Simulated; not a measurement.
**ScPt3: single-point calculation**

System: ScPt3 (4 atoms in the cell).
Method: DFT PBE, scalar-relativistic, plane waves, PAW, no spin polarisation.

Figures and captions count atoms from 1; the log counts them from 0 in places.

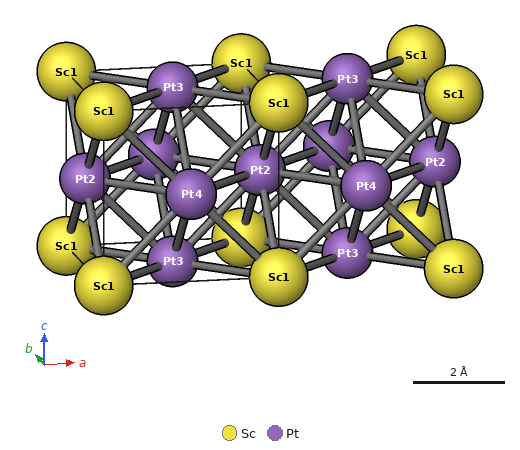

Figure 1. The input geometry (ball-and-stick view of the cell of the calculation, repeated 2 × 1 × 1, seen slightly off an axis; atoms are numbered from 1 in the order of the input). Near neighbours in the crystal (not all of them lie inside the picture): Sc has 12 Pt at 2.80 Å; Pt has 8 Pt at 2.80 Å and 4 Sc at 2.80 Å.

## The input
```yaml
crystal:
  lattice:
    - [3.9539979817, 0.0, 0.0]
    - [0.0, 3.9539979817, 0.0]
    - [0.0, 0.0, 3.9539979817]
  atoms:
    - { symbol: Sc, position: [0.0, 0.0, 0.0] }
    - { symbol: Pt, position: [0.0, 0.5, 0.5] }
    - { symbol: Pt, position: [0.5, 0.5, 0.0] }
    - { symbol: Pt, position: [0.5, 0.0, 0.5] }
basis:
  ecutwfc: 420
  ecutrho_ratio: 4
kpoints:
  mp_grid: { grid: [8, 8, 8] }
hamiltonian:
  xc: pbe
scf:
  occupations: { method: gaussian, width: 0.05 }
output:
  forces: true
  stress: true
  eigenvalues: true
```

Command:
```bash
dft run input.yaml --threads 8 --pin off --max-ram 15360MiB --backend cpu --events-out ev --progress --plain --runs-dir out
```

## What the program printed
```
Engine: dft, x86_64-unknown-linux-gnu
Pseudopotentials: kind: paw
Pseudopotential: Sc, paw, valence charge 11, recommended cutoff 420 eV (normal), Sc.paw
Pseudopotential: Pt, paw, valence charge 18, recommended cutoff 420 eV (normal), Pt.paw
Functional definition: PBE
  parameter kappa = 0.804
  parameter beta = 0.06672455060314922
  exchange = pbe_x(kappa = kappa, mu = beta*pi^2/3)
  correlation = pbe_c(beta = beta)
Crystal: 4 atoms, lattice volume = 61.817 Å³
Basis set: ecut = 420 eV, 1213 PW (Γ), exchange–correlation on 54×54×54 points (8 copies of the dense FFT grid, shifted against one another)
Bands: 39, of which v1, the nominal top of the filled ones, is band 33 counted from 1 (32 counted from 0)
Symmetry: 48 space group operations
Space group: Pm-3m (ITA 221), of the structure as read, at distance tolerance 4.0e-5 Å
k-points: 35 of 512
Non-local potential: Sc, projectors of the file, l = 0: 3, l = 1: 2, l = 2: 3, l = 3: 1
Non-local potential: Pt, projectors of the file, l = 0: 3, l = 1: 2, l = 2: 2, l = 3: 1
PAW form: soft (Blöchl's): semilocal exchange-correlation on the pseudo side does not see the compensation charge
PAW one-centre angular grid: Sc, 590 points (default); XC on 64 Gauss nodes
PAW one-centre angular grid: Pt, 590 points (default); XC on 64 Gauss nodes
Initial density: superposition of atomic densities (neutral atoms: chi_scale 0, normalization atom), corrected by the library's trained network
Initial wavefunctions: pseudopotential atomic-orbital guess
Functional: x = pbe(κ = 0.804, μ = 0.2195149727645171), c = pbe(β = 0.06672455060314922)
SCF iter   1: F=—  HF=-39708.949393 eV  |F-HF|=—  |Δ(HF+E_count)|=         —  Δρ=5.53e-3  dr2=3.22e-2  ethr=1.77e-3  ⟨swp⟩=5.3  Hψ=4296  notcnv=0
preconditioner: auto → Kerker (q_TF=auto, 2.751 Å⁻¹)  [metal: Δε(μ)=0.003 eV  Ē_g=10.051 eV  σ=0.050 eV  W_gap=0.03  n_scr=18 (ndim 8)  ℏωp=29.5 eV  f_vac=0.000  D(μ)=4.34/eV (n_scr^D=56)]
SCF iter   2: F=—  HF=-39708.949367 eV  |F-HF|=—  |Δ(HF+E_count)|=   2.62e-5  Δρ=2.84e-3  dr2=9.88e-3  ethr=4.96e-5  ⟨swp⟩=1.7  Hψ=1794  notcnv=0
SCF iter   3: F=—  HF=-39708.948448 eV  |F-HF|=—  |Δ(HF+E_count)|=   9.19e-4  Δρ=5.68e-4  dr2=2.65e-4  ethr=1.52e-5  ⟨swp⟩=1.7  Hψ=1400  notcnv=0
SCF iter   4: F=—  HF=-39708.948397 eV  |F-HF|=—  |Δ(HF+E_count)|=   5.16e-5  Δρ=1.58e-4  dr2=3.03e-5  ethr=4.08e-7  ⟨swp⟩=2.0  Hψ=1875  notcnv=0
SCF iter   5: F=—  HF=-39708.948368 eV  |F-HF|=—  |Δ(HF+E_count)|=   2.84e-5  Δρ=3.96e-5  dr2=7.03e-7  ethr=4.66e-8  ⟨swp⟩=1.9  Hψ=1490  notcnv=0
SCF iter   6: F=-39708.948368 eV  HF=-39708.948368 eV  |F-HF|=3.19e-8  |Δ(HF+E_count)|=   2.71e-8  Δρ=9.05e-6  dr2=6.53e-8  ethr=1.54e-10  ⟨swp⟩=7.1  Hψ=4989  notcnv=0
SCF 1 converged in 6 iterations: F = -39708.948368 eV  dr2 = 6.53e-8
  greatest PAW one-centre occupation: 1.000 electrons in one spin orbital (limit 2), on the Pt atom at site 3 (counted from 0), in its partial waves of l = 0
SCF converged after 6 iterations
Free energy (F): -39708.948368 eV
Harris-Foulkes:  -39708.948368 eV  (|F-HF|=3.19e-8)
Internal energy: -39708.941901 eV  (E = F + TS)
E sigma→0 (E₀):  -39708.945135 eV
Entropy (-TS):   -0.006467 eV (-1.617 meV/atom)
Fermi energy:    20.869725 eV
--- Per-component energies (eV) ---
  E_band       = -557.063408
  E_kinetic    = 2182.167992
  E_local      = -5385.225396  (includes V_loc(G=0)·N_el)
  E_nonlocal   = 677.753510
  E_hartree    = 1997.379995
  E_xc         = -895.006356
  E_vxc        = -1044.810315  (∫ρ·V_xc dr)
  E_paw        = -29316.959456  (= ΣΔE_a)
  E_vpaw       = -981.697787  (= ΣTr[D̂ρ^β])
  E_aug_tail   = 0.000610  (compensation charges beyond the density's cutoff)
  E_ewald      = -8969.052800
  E_smearing   = -0.006467  (= −TS)
  E_closure    = 0.000000  (closes the sum)
  Σ components = -39708.948368   (vs F -39708.948368, Δ=0.00e0)
--- Forces (eV/Å), atoms counted from 1 ---
  atom   1  Sc     0.00000000    -0.00000000     0.00000000
  atom   2  Pt     0.00000000     0.00000000     0.00000000
  atom   3  Pt    -0.00000000    -0.00000000     0.00000000
  atom   4  Pt    -0.00000000    -0.00000000     0.00000000
  max |Σ_I F_I| component: 7.20e-29 eV/Å
--- Stress (GPa, compression-positive) ---
        8.530612       0.000000       0.000000
       -0.000000       8.530612       0.000000
        0.000000       0.000000       8.530612
  P = ⅓ Tr σ = 8.5306 GPa (85.306 kbar)
--- Band table (eV; the first three rows and the last of 35) ---
  k-point 0: bands = ["-77.4836", "-77.4540", "-77.4540", "-31.8493", "-31.8493", "-31.8493", "-31.6583", "-31.6583", "-31.6583", "-31.5579", "-31.5579", "-31.5579", "-28.0770", "-6.7351", "-6.7351", "-6.7351", "11.7537", "14.5116", "14.8013", "14.8013", "15.0623", "15.0623", "15.0623", "18.1042", "18.1042", "18.1042", "19.8295", "19.8295", "20.8829", "21.3802", "21.3802", "21.3802", "23.3374", "23.3374", "23.3374", "24.2637", "24.2637", "25.3493", "25.3493"]
  k-point 1: bands = ["-77.4826", "-77.4550", "-77.4540", "-31.8431", "-31.8431", "-31.8392", "-31.6601", "-31.6601", "-31.6588", "-31.5700", "-31.5624", "-31.5624", "-28.0754", "-6.7442", "-6.7365", "-6.7365", "11.9566", "14.6366", "14.8785", "14.9686", "15.1311", "15.1866", "15.1866", "17.9919", "18.1546", "18.1546", "19.6632", "19.8449", "20.6812", "20.6812", "20.7071", "21.3807", "22.2087", "23.5461", "23.5461", "24.1748", "24.4258", "25.3333", "25.6994"]
  k-point 2: bands = ["-77.4798", "-77.4578", "-77.4540", "-31.8266", "-31.8266", "-31.8099", "-31.6658", "-31.6658", "-31.6598", "-31.6040", "-31.5736", "-31.5736", "-28.0716", "-6.7661", "-6.7401", "-6.7401", "12.5347", "14.9611", "15.0740", "15.3211", "15.4399", "15.5538", "15.5538", "17.6986", "18.2399", "18.2399", "19.2074", "19.5567", "19.5567", "19.8315", "20.2441", "20.3836", "21.3819", "23.2882", "23.2882", "23.9499", "24.2321", "25.2977", "26.8822"]
  k-point 34: bands = ["-77.4638", "-77.4638", "-77.4638", "-31.9532", "-31.8077", "-31.8077", "-31.8077", "-31.5846", "-31.5846", "-31.5572", "-31.5572", "-31.5572", "-28.0720", "-6.7606", "-6.7606", "-6.7606", "14.3321", "14.3321", "14.3321", "15.0103", "17.1362", "17.1362", "17.1362", "18.0654", "18.0654", "18.0654", "18.7089", "18.7089", "20.5432", "20.9317", "20.9317", "20.9317", "21.2790", "21.2790", "21.2790", "23.5514", "23.5514", "23.5514", "24.8527"]
```

## Key numbers

- outcome: converged
- space group (tolerance 0.01 Å): Pm-3m (221)
- electrons treated: 65
- free energy: −39708.9484 eV
- Fermi energy: 20.870 eV
- gap on the k-point mesh: none (metallic)
- pressure: 8.53 GPa
- largest force (length of the vector): under 0.001 eV/Å
- hardware: 8 threads of Intel Xeon @ 2.50GHz (Skylake/Cascade Lake), 32 GiB of memory available, shared host
- wall time: 0.84 s (CPU time 4.3 s)
- peak memory: 0.54 GiB

## Remarks

Spin–orbit coupling is left out, which matters for Pt. The cell is under a pressure of 8.5 GPa at this level, so it is not at its equilibrium volume.
